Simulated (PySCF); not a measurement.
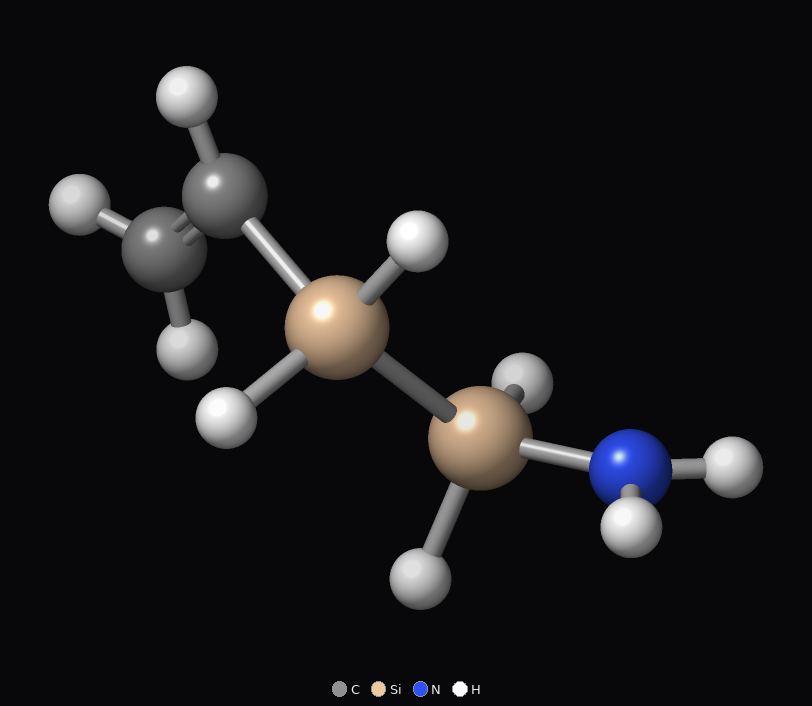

Ball-and-stick drawing of a structure. Multiple sticks mark multiple bonds (one Kekulé form).

Geometry: a frame of a GFN2-xTB molecular-dynamics simulation, not a minimum.

Question: What is the molecular formula?

Answer: C2H9NSi2, 14 atoms: 2 carbon, 9 hydrogen, 1 nitrogen and 2 silicon.

Question: Does it have rings?

Answer: It has no ring.

Question: Count the bonded pairs by element.

Answer: 4 Si–H, 3 C–H, 2 N–H, 1 C–C, 1 C–Si, 1 Si–Si, 1 N–Si.

Question: Name some functional groups or characteristic bonds that it holds.

Answer: Among them: alkene, Si–H bond, Si–N bond.

Question: Write the SMILES.

Answer: C=C[SiH2][SiH2]N

Cost: the PBE0/pcSseg-1 NMR shielding run behind this (14 atoms in its input) took 30 s (wall time) on one thread (processor not recorded).
